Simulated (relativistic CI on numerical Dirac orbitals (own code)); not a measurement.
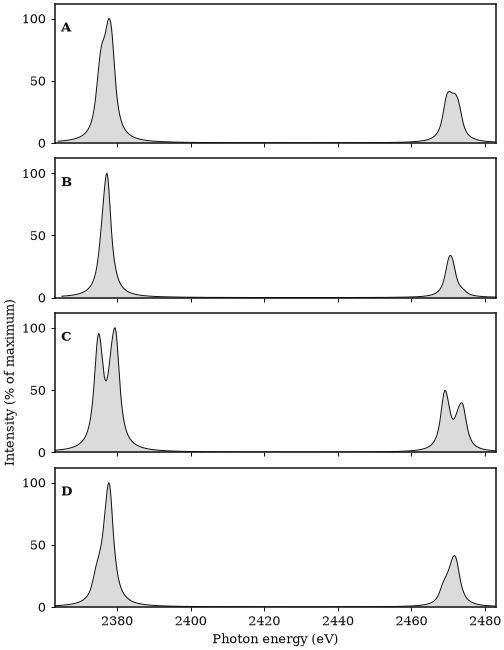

L₂,₃ X-ray absorption of Nb V (Nb⁴⁺), [Kr] 4d, in 4 environments. Multiplet model: relativistic Dirac–Coulomb–Breit theory, one configuration a step, Slater integrals scaled by 0.7, 10 K, Voigt broadening (Lorentzian 2.4 eV, Gaussian 0.5 eV full widths), computed with a radial Dirac CI code.

(1) no crystal field (free ion)
(2) a field of D3d symmetry with 10Dq = 18,600, Dσ = 670, Dτ = 230 cm⁻¹
(3) a field of D4h symmetry with 10Dq = 42,650, Ds = −1,100, Dt = 1,140 cm⁻¹
(4) a field of Td symmetry with 10Dq = −19,950 cm⁻¹

> Which panel belongs to which field?

A is (2), maxima at 2377.8 eV (100) and 2470.3 eV (41); B is (1), maxima at 2377.2 eV (100) and 2470.6 eV (34); C is (3), maxima at 2375.0 eV (96), 2379.4 eV (100), 2469.1 eV (50) and 2473.6 eV (40); D is (4), maxima at 2377.8 eV (100) and 2471.7 eV (41) (heights in % of each maximum). The ground-state spin is S = 0.50 in all.

Caveat: free-ion energies, so absolute edge positions are off by a few eV from solids.
